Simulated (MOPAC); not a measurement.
# BSiH4OF (SMILES FBO[SiH3]) at PM6, part 2 of 2

MOPAC 23.2.5. Earlier steps stand in the parts before.

## 3. The doublet cation: a structure relaxation at PM6

File input.mop:

```
PM6 CHARGE=1 UHF DOUBLET CYCLES=300 GNORM=0.05 DISP AUX(PRECISION=6) THREADS=1
PM6 optimise

F -1.626381 1 -1.696390 1 0.988302 1
B -0.698979 1 -0.824033 1 1.384743 1
O -0.152542 1 -0.196263 1 0.313211 1
Si 0.458340 1 0.521342 1 -1.040093 1
H -0.393157 1 -0.622735 1 2.503338 1
H -0.646484 1 1.140881 1 -1.771879 1
H 1.421088 1 1.533826 1 -0.605406 1
H 1.118965 1 -0.507060 1 -1.843914 1
```

On the command line:

```bash
$ mopac input.mop
```

input.out:

```text
MOPAC v23.2.5
PM6 CALCULATION RESULTS

 *  PM6        - The PM6 Hamiltonian to be used
 *  DOUBLET    - SPIN STATE DEFINED AS A DOUBLET
 *  UHF        - UNRESTRICTED HARTREE-FOCK CALCULATION
 *
 *
 *
 *                 CHARGE ON SYSTEM = +1
 *
 *
 *
 *  THREADS=1  - MULTI-THREADING NOT USED
 *  CYCLES=    - DO A MAXIMUM OF 300 STEPS
 *  GNORM      - EXIT WHEN GRADIENT NORM DROPS BELOW 0.050
 *  AUX        - OUTPUT AUXILIARY INFORMATION
 *  DISP       - PRINT DISPERSION AND HYDROGEN BOND ENERGIES
PM6 CHARGE=1 UHF DOUBLET CYCLES=300 GNORM=0.05 DISP AUX(PRECISION=6) THREADS=1
 PM6 optimise

   ATOM   CHEMICAL          X               Y               Z
  NUMBER   SYMBOL      (ANGSTROMS)     (ANGSTROMS)     (ANGSTROMS)

     1       F         -1.62638100  *  -1.69639000  *   0.98830200  *
     2       B         -0.69897900  *  -0.82403300  *   1.38474300  *
     3       O         -0.15254200  *  -0.19626300  *   0.31321100  *
     4      Si          0.45834000  *   0.52134200  *  -1.04009300  *
     5       H         -0.39315700  *  -0.62273500  *   2.50333800  *
     6       H         -0.64648400  *   1.14088100  *  -1.77187900  *
     7       H          1.42108800  *   1.53382600  *  -0.60540600  *
     8       H          1.11896500  *  -0.50706000  *  -1.84391400  *

          CARTESIAN COORDINATES

    NO.       ATOM           X           Y           Z

     1         F         -1.6264     -1.6964      0.9883
     2         B         -0.6990     -0.8240      1.3847
     3         O         -0.1525     -0.1963      0.3132
     4        Si          0.4583      0.5213     -1.0401
     5         H         -0.3932     -0.6227      2.5033
     6         H         -0.6465      1.1409     -1.7719
     7         H          1.4211      1.5338     -0.6054
     8         H          1.1190     -0.5071     -1.8439

           Empirical Formula: H4 O F B Si  =     8 atoms

      MOLECULAR POINT GROUP   :   Cs

 DOUBLET STATE CALCULATION

          UHF CALCULATION, NO. OF ALPHA ELECTRONS =   12
                           NO. OF BETA  ELECTRONS =   11

          Geometry optimization using EF

          DIAGONAL MATRIX USED AS START HESSIAN

 CYCLE:     1 TIME:   0.008 TIME LEFT:  2.00D  GRAD.:   127.979 HEAT:  62.65235
 CYCLE:     2 TIME:   0.000 TIME LEFT:  2.00D  GRAD.:   156.234 HEAT:  61.04602
 CYCLE:     3 TIME:   0.000 TIME LEFT:  2.00D  GRAD.:   163.779 HEAT:  54.43411
 CYCLE:     4 TIME:   0.008 TIME LEFT:  2.00D  GRAD.:    64.185 HEAT:  48.94761
 CYCLE:     5 TIME:   0.000 TIME LEFT:  2.00D  GRAD.:    32.081 HEAT:  47.41827
 CYCLE:     6 TIME:   0.000 TIME LEFT:  2.00D  GRAD.:    43.007 HEAT:  47.24423
 CYCLE:     7 TIME:   0.000 TIME LEFT:  2.00D  GRAD.:    17.947 HEAT:  46.33393
 CYCLE:     8 TIME:   0.008 TIME LEFT:  2.00D  GRAD.:    14.494 HEAT:  45.99800
 CYCLE:     9 TIME:   0.000 TIME LEFT:  2.00D  GRAD.:    19.140 HEAT:  45.44028
 CYCLE:    10 TIME:   0.000 TIME LEFT:  2.00D  GRAD.:    13.886 HEAT:  45.02909
[... 124 lines of further cycles ...]
 CYCLE:   135 TIME:   0.000 TIME LEFT:  2.00D  GRAD.:     0.342 HEAT:  2.424047
 CYCLE:   136 TIME:   0.008 TIME LEFT:  2.00D  GRAD.:     0.125 HEAT:  2.423916
 CYCLE:   137 TIME:   0.000 TIME LEFT:  2.00D  GRAD.:     0.095 HEAT:  2.423913
 CYCLE:   138 TIME:   0.000 TIME LEFT:  2.00D  GRAD.:     0.095 HEAT:  2.423912
 CYCLE:   139 TIME:   0.000 TIME LEFT:  2.00D  GRAD.:     0.488 HEAT:  2.424632
 CYCLE:   140 TIME:   0.000 TIME LEFT:  2.00D  GRAD.:     0.087 HEAT:  2.423928
 CYCLE:   141 TIME:   0.008 TIME LEFT:  2.00D  GRAD.:     0.098 HEAT:  2.424081
 CYCLE:   142 TIME:   0.000 TIME LEFT:  2.00D  GRAD.:     0.077 HEAT:  2.424057
 CYCLE:   143 TIME:   0.000 TIME LEFT:  2.00D  GRAD.:     0.056 HEAT:  2.424008
 CYCLE:   144 TIME:   0.000 TIME LEFT:  2.00D  GRAD.:     0.028 HEAT:  2.424006

     GRADIENT =  0.02809 IS LESS THAN CUTOFF =  0.05000

 -------------------------------------------------------------------------------
 PM6 CHARGE=1 UHF DOUBLET CYCLES=300 GNORM=0.05 DISP AUX(PRECISION=6) THREADS=1
 PM6 optimise

     GEOMETRY OPTIMISED USING EIGENVECTOR FOLLOWING (EF).
     SCF FIELD WAS ACHIEVED

                              PM6 CALCULATION

          FINAL HEAT OF FORMATION =          2.42401 KCAL/MOL =      10.14204 KJ/MOL

          TOTAL ENERGY            =     -21703.58476 KCAL/MOL = ELECTRONIC ENERGY + CORE-CORE REPULSION
          ENERGY OF ATOMS         =      21706.00876 KCAL/MOL
                              SUM =          2.42401 KCAL/MOL
          DISPERSION ENERGY       =          0.00000 KCAL/MOL
                              SUM =          2.42401 KCAL/MOL = FINAL HEAT OF FORMATION

          TOTAL ENERGY            =       -941.15651 EV
          ELECTRONIC ENERGY       =      -2155.56029 EV
          CORE-CORE REPULSION     =       1214.40378 EV
          COSMO AREA              =        119.40 SQUARE ANGSTROMS
          COSMO VOLUME            =        106.03 CUBIC ANGSTROMS

          GRADIENT NORM           =          0.02809          =       0.00993 PER ATOM
          IONIZATION POTENTIAL    =         12.804102 EV
          ALPHA SOMO LUMO (EV)    =        -12.804 -5.578
          BETA  SOMO LUMO (EV)    =        -16.570 -6.650
          NO. OF ALPHA ELECTRONS  =         12
          NO. OF BETA  ELECTRONS  =         11
          MOLECULAR WEIGHT        =         77.9249         POINT GROUP:  C1

          MOLECULAR DIMENSIONS (Angstroms)

            Atom       Atom       Distance
            H     7    H     5     5.61823
            H     8    F     1     3.25918
            H     6    F     1     1.48255

          SCF CALCULATIONS        =        154

          WALL-CLOCK TIME         =      0.242 SECONDS
          COMPUTATION TIME        =      0.232 SECONDS

   ATOM   CHEMICAL          X               Y               Z
  NUMBER   SYMBOL      (ANGSTROMS)     (ANGSTROMS)     (ANGSTROMS)

     1       F         -1.86785509  *  -1.45516657  *   0.96274274  *
     2       B         -0.70129091  *  -1.06105613  *   1.42711132  *
     3       O         -0.05283766  *  -0.35635101  *   0.37069802  *
     4      Si          0.58132765  *   0.41066718  *  -0.81994614  *
     5       H         -0.20606939  *  -1.20740809  *   2.48302151  *
     6       H         -0.26179538  *   1.90016344  *  -1.68577534  *
     7       H          0.30234082  *   1.78409063  *  -2.24528992  *
     8       H          1.67542444  *   0.01906029  *  -1.68874761  *

                             CARTESIAN COORDINATES

   1    F       -1.867855092    -1.455166571     0.962742744
   2    B       -0.701290909    -1.061056128     1.427111321
   3    O       -0.052837665    -0.356351005     0.370698020
   4   Si        0.581327646     0.410667182    -0.819946138
   5    H       -0.206069393    -1.207408089     2.483021507
   6    H       -0.261795379     1.900163435    -1.685775337
   7    H        0.302340824     1.784090635    -2.245289921
   8    H        1.675424443     0.019060287    -1.688747614

           Empirical Formula: H4 O F B Si  =     8 atoms

      MOLECULAR POINT GROUP   :   C1

          ALPHA EIGENVALUES
 -44.87497 -34.67052 -25.63934 -23.34622 -20.95409 -20.64109 -20.23369 -19.04294
 -18.89119 -18.18087 -16.64693 -12.80410  -5.57815  -4.84745  -4.52085  -4.38376
  -3.66432  -3.04356  -2.35148  -2.10835  -0.88335  -0.22928  -0.19292   0.52445
   1.88295

           BETA EIGENVALUES
 -44.87127 -34.56904 -25.50248 -23.10546 -20.93128 -20.59026 -20.17751 -18.91336
 -18.79204 -17.68498 -16.56991  -6.64988  -5.09444  -4.61757  -4.34570  -4.09208
  -3.59608  -2.87455  -2.19519  -2.05891  -0.58735  -0.13366   0.12535   0.69633
   1.89730

              NET ATOMIC CHARGES AND DIPOLE CONTRIBUTIONS

  ATOM NO.   TYPE          CHARGE      No. of ELECS.   s-Pop       p-Pop       d-Pop
    1          F          -0.262124        7.2621     1.94709     5.31504
    2          B           0.587913        2.4121     1.02440     1.38768
    3          O          -0.455819        6.4558     1.61607     4.83975
    4         Si           0.797288        3.2027     1.34155     1.04524     0.81592
    5          H           0.083057        0.9169     0.91694
    6          H           0.103263        0.8967     0.89674
    7          H           0.126091        0.8739     0.87391
    8          H           0.020332        0.9797     0.97967
 DIPOLE           X         Y         Z       TOTAL
 POINT-CHG.     4.454     4.628    -3.334     7.237
 HYBRID        -0.549     0.576    -0.975     1.259
 SUM            3.906     5.205    -4.309     7.804

          ATOMIC ORBITAL ELECTRON POPULATIONS

     Atom    s        px        py        pz      x^2-y^2     xz        z^2       yz        xy
    1  F   1.94709   1.55323   1.86754   1.89426
    2  B   1.02440   0.48508   0.26789   0.63471
    3  O   1.61607   1.65890   1.62877   1.55209
    4 Si   1.34155   0.40396   0.26562   0.37567   0.09505   0.28446   0.15650   0.20875   0.07115
    5  H   0.91694
    6  H   0.89674
    7  H   0.87391
    8  H   0.97967

                    (SZ)    =    0.500000
                    (S**2)  =    0.753605

          ATOMIC ORBITAL SPIN POPULATIONS

    Atom   Total    s     px     py     pz   x^2-y^2  xz     z^2    yz     xy
         Atomic
    1  F  0.0014  0.000  0.001  0.000  0.001
    2  B  0.0057 -0.002  0.001 -0.001  0.006
    3  O  0.0356  0.019 -0.002  0.012  0.007
    4 Si  0.7672  0.340  0.065  0.035  0.066  0.007  0.165  0.036  0.053 -0.001
    5  H  0.0046  0.005
    6  H -0.0081 -0.008
    7  H  0.0565  0.057
    8  H  0.1370  0.137

 *                    *
 * JOB ENDED NORMALLY *
 *                    *

 TOTAL JOB TIME:             0.24 SECONDS

 == MOPAC DONE ==
```

It took 0.26 s on 1 thread of Intel Xeon 6975P-C (Granite Rapids), shared host.

Steps, from the record of the run:

| step | energy from the first frame kept (eV) | largest force (eV/Å) |
| --- | --- | --- |
| 0 | 0.0000 | 3.8845 |
| 6 | -0.7076 | 0.4985 |
| 12 | -0.7824 | 0.2224 |
| 18 | -0.9680 | 2.7318 |
| 24 | -2.3051 | 1.9315 |
| 30 | -2.5561 | 0.1899 |
| 36 | -2.5682 | 0.0793 |
| 42 | -2.5727 | 0.2118 |
| 48 | -2.5788 | 0.0422 |
| 54 | -2.5857 | 0.1014 |
| 60 | -2.5997 | 0.2314 |
| 66 | -2.6034 | 0.0395 |
| 72 | -2.6038 | 0.0332 |
| 78 | -2.6047 | 0.0121 |
| 84 | -2.6054 | 0.0234 |
| 90 | -2.6083 | 0.0508 |
| 96 | -2.6089 | 0.0218 |
| 102 | -2.6096 | 0.0136 |
| 108 | -2.6103 | 0.0194 |
| 114 | -2.6107 | 0.0075 |
| 120 | -2.6106 | 0.0791 |
| 126 | -2.6111 | 0.0857 |
| 132 | -2.6117 | 0.0064 |
| 138 | -2.6117 | 0.0160 |
| 143 | -2.6117 | 0.0006 |

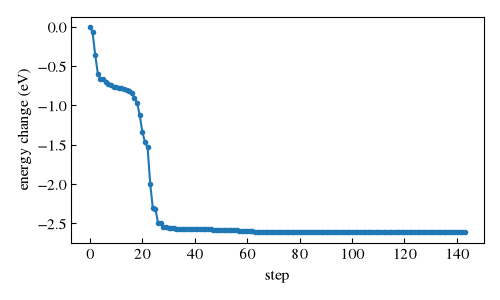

Energy along the run.

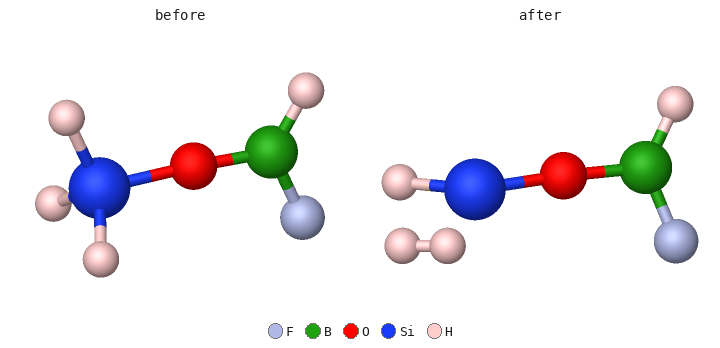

Before and after, at one scale.

After the run. Bond lengths: F1–B2 1.316 Å, B2–O3 1.426 Å, O3–Si4 1.552 Å, B2–H5 1.175 Å, Si4–H8 1.451 Å, H6–H7 0.803 Å. Angles: F1–B2–O3 106.8°, B2–O3–Si4 177.0°, F1–B2–H5 130.8°, O3–B2–H5 122.4°, O3–Si4–H8 129.4°.

## 4. Outcome

The summary covers parts 1 to 2.

Level: PM6.

```
                                                               quantity            value
                                    run 1, PM6: total energy at the end     -34.88912 Eh
                                              run 1, PM6: dipole moment           1.46 D
                                                run 1, PM6: HOMO energy        -11.16 eV
                                                run 1, PM6: LUMO energy         -0.08 eV
                                              run 1, PM6: HOMO–LUMO gap         11.08 eV
                                          run 1, PM6: heat of formation  -187.2 kcal/mol
                                doublet cation: total energy at the end     -34.58686 Eh
                             doublet cation: HOMO energy (over α and β)        -12.80 eV
                             doublet cation: LUMO energy (over α and β)         -6.65 eV
                                      doublet cation: heat of formation     2.4 kcal/mol
                                                   doublet cation: ⟨S²⟩            0.754
adiabatic ionisation energy (to the doublet cation, no zero-point term)         8.225 eV
```

In words: The adiabatic ionisation energy (to the doublet cation, no zero-point term) is 8.22 eV (794 kJ/mol). The second species lost a bond as it relaxed, so this leads to another structure. The optimisation (run 1, PM6) took 42 steps and changed the energy by -0.473 eV. The optimisation (doublet cation) took 143 steps and changed the energy by -2.612 eV. Bonds broke or formed on the way.
